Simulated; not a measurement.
# [Te2]2− ([Te2]2-): levels of theory compared

We compute a comparison of 3 runs (B2PLYP/STO-3G, BHLYP/STO-3G, UMP2/STO-3G) of [Te2]2− ([Te2]2-). 

The results are computed with an electronic-structure code.

8 further runs of the same task are left out: 7 that didn't finish, 1 set aside as unsound or not needed.

### 1 The molecule

[Te2]2−: 2 atoms, total charge -2, spin state singlet. The Te2–Te1 distance was set to 7.118 Å, away from the relaxed value.

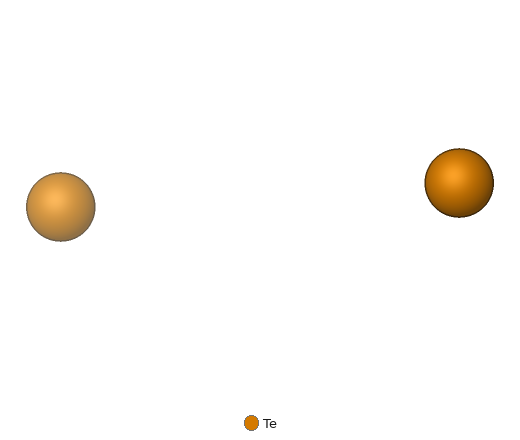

The structure, seen from a chosen angle (tellurium orange).

### 2 The energy at B2PLYP/STO-3G (run 1)

Contents of molecule.yaml:

```yaml
crystal:
  periodic: [false, false, false]
  atoms:
    - {symbol: Te, position_ang: [4.189851, 1.424550, 3.583815]}
    - {symbol: Te, position_ang: [-1.047470, -0.356140, -0.895960]}
basis:
  gaussian: {orbitals: STO-3G}
hamiltonian: {xc: {name: B2PLYP}}
correlation: {frozen_orbitals: {Te: 18}}
total_charge: -2
accuracy: high
```

On the command line:

```
dft run molecule.yaml --threads 1 --pin off --max-ram 2610MiB --events-out events.jsonl --progress --plain --runs-dir runs
```

Log:

```text
Warning: RAYON_NUM_THREADS=1 ignored (pool sized by the plan → 1); use --threads N
Functional definition: B2PLYP
  name "B2PLYP"
  parameter a = 0.53
  parameter c = 0.27
  exchange = (1 - a)*b88_x + a*exact_x
  correlation = (1 - c)*lyp_c + c*(mp2_os + mp2_ss)
594 factors; integrals over basis functions are off by at most 3.9e-9 eV
mean field evaluation 1: about -356388.8852 eV, gradient 3.4e-1 eV
mean field evaluation 2: about -356388.8993 eV, gradient 3.4e-1 eV
mean field evaluation 4: about -356388.8995 eV, gradient 3.9e-3 eV
mean field evaluation 8: about -356388.8995 eV, gradient 5.7e-7 eV
mean field evaluation 16: about -356388.8995 eV, gradient 4.0e-2 eV
mean field evaluation 32: about -356388.8216 eV, gradient 1.6e0 eV
mean field -356388.89949544 eV, -13097.0504873852 hartree, gradient 3.1e-10 eV, S^2 0.000000; 6 other end points of the search recorded, 0 dependent functions left out; unrestricted orbitals would lower it
36 core orbitals not correlated: weight in the atoms' cores, before any rotation towards them, 1.000 or more for the frozen orbitals, at most 0.000 for the correlated occupied ones
reference -356388.89952203 eV, -13097.0504883620 hartree; 17, 17 occupied and 1, 1 virtual orbitals, 594 factors
second order -9.00652477 eV of doubles, -0.00000000 eV of singles
Total energy: -356391.33128371 eV, -13097.1398539558 hartree
```

Run time: 7.5 s. Hardware: 1 thread of Arm Neoverse V1, shared host; peak memory 0.17 GiB.

### 3 The energy at BHLYP/STO-3G (run 2)

Contents of in.yaml:

```yaml
crystal:
  periodic: [false, false, false]
  atoms:
    - {symbol: Te, position_ang: [4.189851, 1.424550, 3.583815]}
    - {symbol: Te, position_ang: [-1.047470, -0.356140, -0.895960]}
basis:
  gaussian:
    orbitals: STO-3G
total_charge: -2
hamiltonian:
  xc: {name: BHLYP}
accuracy: high
```

On the command line:

```
dft run in.yaml --threads 1 --pin off --max-ram 2610MiB --events-out events.jsonl --progress --plain --runs-dir runs
```

Log:

```text
Warning: RAYON_NUM_THREADS=1 ignored (pool sized by the plan → 1); use --threads N
Functional definition: BHLYP
  name "BHLYP"
  parameter a = 0.5
  exchange = (1 - a)*b88_x + a*exact_x
  correlation = lyp_c
594 factors; integrals over basis functions are off by at most 3.9e-9 eV
mean field evaluation 1: about -356426.9015 eV, gradient 3.4e-1 eV
mean field evaluation 2: about -356426.9016 eV, gradient 9.7e-3 eV
mean field evaluation 4: about -356426.9148 eV, gradient 2.2e-3 eV
mean field evaluation 8: about -356426.9148 eV, gradient 8.1e-7 eV
mean field evaluation 16: about -356426.9148 eV, gradient 4.4e-2 eV
mean field -356426.91481032 eV, -13098.4475244390 hartree, gradient 4.7e-10 eV, S^2 0.000000; 2 other end points of the search recorded, 0 dependent functions left out
reference -356426.91483866 eV, -13098.4475254805 hartree; 53, 53 occupied and 1, 1 virtual orbitals, 594 factors
Total energy: -356426.91483866 eV, -13098.4475254805 hartree
```

Run time: 4.2 s. Hardware: 1 thread of Arm Neoverse V1, shared host; peak memory 0.16 GiB.

### 4 A single-point energy at UMP2/STO-3G (run 3)

Contents of run.yaml:

```yaml
crystal:
  periodic: [false, false, false]
  atoms:
    - {symbol: Te, position_ang: [4.189851, 1.424550, 3.583815]}
    - {symbol: Te, position_ang: [-1.047470, -0.356140, -0.895960]}
basis:
  gaussian:
    orbitals: STO-3G
total_charge: -2
magnetization:
  spin_polarized: true
  initial_magnetization: 0
correlation:
  method: mp2
  frozen_orbitals: {Te: 18}
accuracy: high
```

On the command line:

```
dft run run.yaml --threads 1 --pin off --max-ram 2610MiB --events-out events.jsonl --progress --plain --runs-dir runs
```

Log, shortened:

```text
Warning: RAYON_NUM_THREADS=1 ignored (pool sized by the plan → 1); use --threads N
Functional definition: HF
  name "HF"
[...]
594 factors; integrals over basis functions are off by at most 3.9e-9 eV
[...]
mean field -356303.82347598 eV, -13093.9240013364 hartree, gradient 1.1e-8 eV, S^2 1.000000; 28 other end points of the search recorded, 0 dependent functions left out
36 core orbitals not correlated: weight in the atoms' cores, before any rotation towards them, 1.000 or more for the frozen orbitals, at most 0.000 for the correlated occupied ones
reference -356303.82347598 eV, -13093.9240013364 hartree; 17, 17 occupied and 1, 1 virtual orbitals, 594 factors
second order -0.00006050 eV of doubles, -0.00000000 eV of singles
Total energy: -356303.82353648 eV, -13093.9240035599 hartree
```

Wall time 17 s (1 thread of Arm Neoverse V1, shared host); peak memory 0.19 GiB.

### 5 All runs side by side

```
run          level  frozen core orbitals    energy (Eh)  wall time
  1  B2PLYP/STO-3G                    36  -13097.139854      7.5 s
  2   BHLYP/STO-3G                     –  -13098.447525      4.2 s
  3    UMP2/STO-3G                    36  -13093.924004       17 s
```

### 6 Outcome

| quantity | value |
| --- | --- |
| run 3: total energy | -13093.92400 Eh |
| run 3: correlation energy (36 core orbitals frozen) | 0.0 mEh |
| run 3: ⟨S²⟩ of the reference determinant | 1.000 |

Totals of different functionals can't be ranked against each other. In run 1 the log says that unrestricted orbitals would lower the reference, so the values rest on an unstable closed-shell determinant (other closed-shell runs at this shape may share the fault). In runs 1, 2, 3 the basis is minimal, so the values are rough. In runs 1, 2, 3 relativity is left out where basis or elements ask for it. Spin contamination of the reference: run 3 ⟨S²⟩ = 1.00. Where it is this large, the reference is a mixture of spin states, and values that rest on it are in doubt. All runs together took 29 s, the longest 17 s.
